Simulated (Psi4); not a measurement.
# CBr2Cl2 (dibromodichloromethane): MP3/6-31G(d) (spherical functions)

What is the energy change on altering one bond length of CBr2Cl2 (dibromodichloromethane) at MP3/6-31G* (spherical functions)? 

The results are computed with Psi4 1.11.

3 further runs of the same task are left out: 3 set aside as unsound or not needed.

## 1. Starting point

CBr2Cl2 has 5 atoms, charge 0, and is taken as a singlet. SMILES: `ClC(Cl)(Br)Br`. The shape is that of a PBE0-D4/def2-TZVP optimisation.

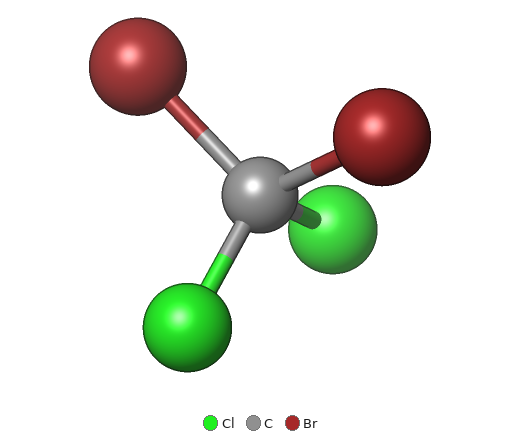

Viewed from a chosen angle; chlorine green, carbon grey, bromine red.

## 2. The energy at MP3/6-31G(d) (spherical functions)

input.dat reads:

```
memory 1.6 GB

molecule {
  Cl
  C 1 1.75531
  Cl 2 1.755246 1 109.89729
  Br 2 1.940334 3 109.45334 1 120.22684
  Br 2 1.940494 3 109.45181 1 -120.22946
  symmetry c1
  no_reorient
  no_com
}

set reference rhf
set puream true
set e_convergence 1e-09
set d_convergence 1e-08
set scf_type pk
set num_frozen_docc 29
set mp_type conv

result = energy("mp3/6-31G*")
print_variables()
```

Command:

```sh
$ psi4 -i input.dat -o output.dat -n 1
```

output.dat:

```text
[...]
  Running in c1 symmetry.
[...]
  Nuclear repulsion =  851.445606803741612
[...]
  Multiplicity = 1
[...]
  Nalpha       = 55
  Nbeta        = 55
[...]
    Number of basis functions: 114
[...]
   @RHF iter   1: -6100.43873314788470   -2.85991e+00   1.46310e-02 DIIS/ADIIS
[...]
   @RHF iter  12: -6100.97632665339370   -7.27596e-12   2.89639e-09 DIIS
[...]
    Orbital Energies [Eh]
    ---------------------
    Doubly Occupied:
       1A   -490.053499     2A   -490.053491     3A   -104.861414
       4A   -104.861400     5A    -65.232275     6A    -65.232266
       7A    -58.591246     8A    -58.591239     9A    -58.589166
      10A    -58.589164    11A    -58.589159    12A    -58.589157
      13A    -11.480698    14A    -10.601261    15A    -10.601245
      16A     -9.891403    17A     -9.891393    18A     -8.069880
      19A     -8.069870    20A     -8.065833    21A     -8.065828
      22A     -8.065820    23A     -8.065815    24A     -7.505349
      25A     -7.505340    26A     -7.494312    27A     -7.494303
      28A     -7.494300    29A     -7.494292    30A     -3.226162
      31A     -3.226148    32A     -3.221274    33A     -3.221269
      34A     -3.221261    35A     -3.221260    36A     -3.209070
[...]
  @RHF Final Energy: -6100.97632665339370
   => Energetics <=
    Nuclear Repulsion Energy =            851.4456068037416117
    One-Electron Energy =              -10183.1921385911045945
    Two-Electron Energy =                3230.7702051339692844
    Total Energy =                      -6100.9763266533936985
[...]
 Multipole Moments:
 ------------------------------------------------------------------------------------
     Multipole            Electronic (a.u.)      Nuclear  (a.u.)        Total (a.u.)
 ------------------------------------------------------------------------------------
 L = 1.  Multiply by 2.5417464519 to convert [e a0] to [Debye]
 Dipole X            :          0.0001065           -0.0002349           -0.0001283
 Dipole Y            :          7.2406647           -7.1812778            0.0593869
 Dipole Z            :          5.0798539           -5.0381094            0.0417445
 Magnitude           :                                                    0.0725908
[...]
	SCS-MP2 Total Energy (a.u.)        : -6101.82269431052191
	SOS-MP2 Total Energy (a.u.)        : -6101.79385830764022
[...]
	SOS-PI-MP2 Total Energy (a.u.)     : -6101.85674535796716
[...]
	MP2 Total Energy (a.u.)            : -6101.88036631628438
[...]
	SCS-MP3 Total Energy (a.u.)        : -6101.82443281326960
[...]
	MP3 Total Energy (a.u.)            : -6101.88732032727603
[...]
```

Run time: 21 s. Hardware: 1 thread of Intel Xeon Platinum 8488C (Sapphire Rapids), shared host; peak memory 1 GiB.

## 3. The distorted shape, same level

input.json reads:

```json
{
 "schema_name": "qcschema_input",
 "schema_version": 1,
 "molecule": {
  "schema_name": "qcschema_molecule",
  "schema_version": 2,
  "symbols": ["Cl", "C", "Cl", "Br", "Br"],
  "geometry": [0.30316876, -2.45222767, 3.00813597, -0.80326588, -0.71915984, 0.4052272, -3.50047198, 1.00975059, 1.2642967, -1.64476093, -3.01857859, -2.32410424, 2.59912931, 2.27617512, -1.06996293],
  "molecular_charge": 0,
  "molecular_multiplicity": 1,
  "fix_symmetry": "c1"
 },
 "driver": "energy",
 "model": {
  "method": "mp3",
  "basis": "6-31G*"
 },
 "keywords": {
  "puream": true,
  "e_convergence": 1e-09,
  "d_convergence": 1e-08,
  "scf_type": "pk",
  "num_frozen_docc": 29,
  "mp_type": "conv"
 }
}
```

Command:

```sh
$ psi4 --qcschema input.json -n 1 --memory 1600MB
```

stdout:

```text
[...]
  Running in c1 symmetry.
[...]
  Nuclear repulsion =  781.022536999495060
[...]
  Multiplicity = 1
[...]
  Nalpha       = 55
  Nbeta        = 55
[...]
    Number of basis functions: 114
[...]
   @RHF iter   1: -6100.27624941497288   -3.20473e+00   1.49216e-02 DIIS/ADIIS
[...]
   @RHF iter  14: -6100.92323226057488   -1.54614e-11   5.94492e-09 DIIS
[...]
    Orbital Energies [Eh]
    ---------------------
    Doubly Occupied:
       1A   -490.071914     2A   -490.029405     3A   -104.881860
       4A   -104.881846     5A    -65.250363     6A    -65.206340
       7A    -58.609401     8A    -58.607264     9A    -58.607190
      10A    -58.565485    11A    -58.563387    12A    -58.563386
      13A    -11.513902    14A    -10.620779    15A    -10.620761
      16A     -9.909210    17A     -9.862925    18A     -8.089356
      19A     -8.089345    20A     -8.085337    21A     -8.085330
      22A     -8.085228    23A     -8.085222    24A     -7.523288
      25A     -7.512050    26A     -7.511754    27A     -7.475885
      28A     -7.465946    29A     -7.465939    30A     -3.244218
      31A     -3.239389    32A     -3.238983    33A     -3.226549
      34A     -3.226543    35A     -3.196509    36A     -3.192590
[...]
  @RHF Final Energy: -6100.92323226057488
   => Energetics <=
    Nuclear Repulsion Energy =            781.0225369994950597
    One-Electron Energy =              -10042.2498784291492484
    Two-Electron Energy =                3160.3041091690797657
    Total Energy =                      -6100.9232322605748777
[...]
 Multipole Moments:
 ------------------------------------------------------------------------------------
     Multipole            Electronic (a.u.)      Nuclear  (a.u.)        Total (a.u.)
 ------------------------------------------------------------------------------------
 L = 1.  Multiply by 2.5417464519 to convert [e a0] to [Debye]
 Dipole X            :          3.9939447           -4.6089400           -0.6149953
 Dipole Y            :          0.2559695           -0.8425183           -0.5865488
 Dipole Z            :         -8.2043249            8.3811385            0.1768136
 Magnitude           :                                                    0.8680563
[...]
	SCS-MP2 Total Energy (a.u.)        : -6101.78250642093553
	SOS-MP2 Total Energy (a.u.)        : -6101.75470999670324
[...]
	SOS-PI-MP2 Total Energy (a.u.)     : -6101.81866982255906
[...]
	MP2 Total Energy (a.u.)            : -6101.83809926940103
[...]
	SCS-MP3 Total Energy (a.u.)        : -6101.78423216716965
[...]
	MP3 Total Energy (a.u.)            : -6101.84500225433749
[...]
```

The result, in JSON:

```text
{
 "driver": "energy",
 "model": {
  "method": "mp3",
  "basis": "6-31G*"
 },
 "success": true,
 "return_result": -6101.8450022543375,
 "properties": {
  "calcinfo_nbasis": 114,
  "calcinfo_nmo": 114,
  "calcinfo_nalpha": 55,
  "calcinfo_nbeta": 55,
  "calcinfo_natom": 5,
  "nuclear_repulsion_energy": 781.0225369994951,
  "return_energy": -6101.8450022543375,
  "scf_one_electron_energy": -10042.24987842915,
  "scf_two_electron_energy": 3160.3041091690798,
  "scf_dipole_moment": [-0.6149952578043356, -0.5865487886533891, 0.17681361132506979],
  "scf_total_energy": -6100.923232260575,
  "scf_iterations": 14,
  "mp2_same_spin_correlation_energy": -0.2752687502659387,
  "mp2_opposite_spin_correlation_energy": -0.6395982585600212,
  "mp2_singles_energy": 0.0,
  "mp2_doubles_energy": -0.91486700882596,
  "mp2_correlation_energy": -0.9148670088261497,
  "mp2_total_energy": -6101.838099269401
 }
}
```

Run time: 22 s. Hardware: 1 thread of Intel Xeon Platinum 8488C (Sapphire Rapids), shared host; peak memory 1 GiB.

## 4. Results

Level: MP3/6-31G* (spherical functions), 29 core orbitals frozen.

| quantity | value |
| --- | --- |
| first shape: total energy | -6101.88732 Eh |
| first shape: HOMO energy (Hartree–Fock orbitals) | -11.46 eV |
| first shape: LUMO energy (Hartree–Fock orbitals) | 1.57 eV |
| first shape: HOMO–LUMO gap (Hartree–Fock orbitals) | 13.03 eV |
| first shape: correlation energy (29 core orbitals frozen) | -911.0 mEh |
| distorted shape: total energy | -6101.84500 Eh |
| distorted shape: HOMO energy (Hartree–Fock orbitals) | -11.12 eV |
| distorted shape: LUMO energy (Hartree–Fock orbitals) | -1.16 eV |
| distorted shape: HOMO–LUMO gap (Hartree–Fock orbitals) | 9.96 eV |
| distorted shape: correlation energy (29 core orbitals frozen) | -921.8 mEh |
| energy change with the C2–Br5 bond stretched from 1.940 to 2.523 Å | 1.152 eV |

**Reading.** With the C2–Br5 bond stretched from 1.940 to 2.523 Å the energy rises by 1.15 eV (27 kcal/mol). The first shape isn't relaxed at this level, so the change isn't measured from a minimum.
